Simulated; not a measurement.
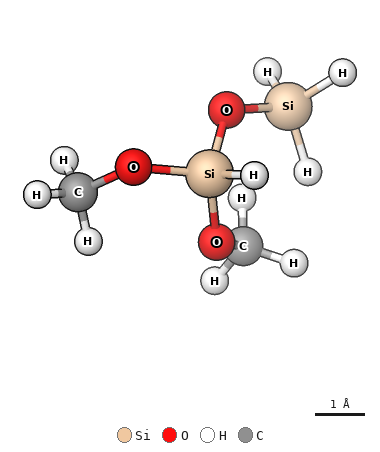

This is the input geometry for a relaxation of C2H10O3Si2. The picture is a ball-and-stick view, seen at a tilt.

The run prepares the start of a later molecular dynamics calculation, from a guessed geometry.

All numbers below come from an electronic-structure code, RKS PBE/6-31G*.

The input:
```yaml
crystal:
  periodic: [false, false, false]
  atoms:
    - { symbol: Si, position_ang: [0.0, 0.0, 0.0] }
    - { symbol: O, position_ang: [0.0, 0.0, 1.68] }
    - { symbol: Si, position_ang: [-1.3147, -0.4067, 2.6436] }
    - { symbol: H, position_ang: [-2.239, -1.2403, 1.8804] }
    - { symbol: H, position_ang: [-0.8506, -1.1432, 3.8157] }
    - { symbol: H, position_ang: [-1.9987, 0.8095, 3.0733] }
    - { symbol: O, position_ang: [1.5842, 0.0, -0.5594] }
    - { symbol: C, position_ang: [2.3503, -1.1632, -0.836] }
    - { symbol: H, position_ang: [1.7187, -1.9052, -1.3675] }
    - { symbol: H, position_ang: [3.2179, -0.8926, -1.4733] }
    - { symbol: H, position_ang: [2.7141, -1.6023, 0.1163] }
    - { symbol: H, position_ang: [-0.6877, 1.1914, -0.4862] }
    - { symbol: O, position_ang: [-0.7913, -1.3709, -0.5594] }
    - { symbol: C, position_ang: [-1.5365, -2.2685, 0.2501] }
    - { symbol: H, position_ang: [-1.2251, -2.1576, 1.3097] }
    - { symbol: H, position_ang: [-2.6187, -2.04, 0.1571] }
    - { symbol: H, position_ang: [-1.349, -3.3106, -0.083] }
basis:
  gaussian: { orbitals: "6-31G*" }
hamiltonian:
  xc: pbe
relax:
  f_tol: 0.02
  max_steps: 40
```

Command:
```bash
dft run input.yaml --threads 4 --pin off --max-ram 5120MiB --backend cpu --events-out ev --progress --plain --runs-dir out
```

**Where does the relaxation end?**

Over 37 accepted moves (39 points after the start) the energy falls by 110.6 kJ/mol. Largest force component: 1.1 eV/Å at the start, 0.017 eV/Å at the end. The line search rejected the trial steps at points 18, 21 of the run, counted from 0. The forces were under the threshold at step 32 (counted from 0), but the run went on from there. H4 moves most after the best rigid fit: 2.33 Å. By element the largest moves are H 2.33 Å, O 1.18 Å, C 1.12 Å, Si 0.93 Å. Among the contacts that change: Si3–H4 1.460 → 1.498 Å, Si1–H12 1.459 → 1.489 Å, Si1–O7 1.680 → 1.654 Å, Si1–O13 1.679 → 1.660 Å. Among the angles between lasting bonds that change: Si1–O2–Si3 125.0° → 135.4°, O7–Si1–H12 109.5° → 105.2°, H12–Si1–O13 109.5° → 113.5°. Among other motions, groups turn about Si1–O2 by about 160°, O2–Si3 by about 145°, Si1–O13 by about 30°.

The structure at the end:

```xyz
17

Si   -0.4931   -0.4176   -0.0991
O    -0.9316   -0.6902    1.4867
Si   -0.5284   -0.0221    2.9658
H    -1.5204   -0.5142    3.9747
H     0.8493   -0.4479    3.3888
H    -0.5705    1.4792    2.9233
O     1.0994   -0.0050   -0.2750
C     2.1747   -0.9401   -0.1333
H     1.9591   -1.8859   -0.6606
H     3.0762   -0.4821   -0.5716
H     2.3730   -1.1587    0.9326
H    -1.2585    0.7440   -0.6304
O    -0.7581   -1.8247   -0.9385
C    -1.8995   -2.6592   -0.7327
H    -2.0564   -2.8765    0.3391
H    -2.8165   -2.1925   -1.1401
H    -1.7248   -3.6067   -1.2683
```

After the run, drawn alike:

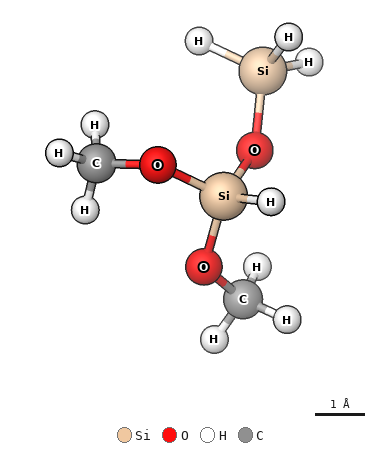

Cost: the PBE/6-31G* relaxation behind this (17 atoms in its input) took 69 s on 4 threads of AMD EPYC 7B13 (Zen 3), with a peak memory of 0.22 GiB. The host was shared, so the time is rough. The program was a development build.
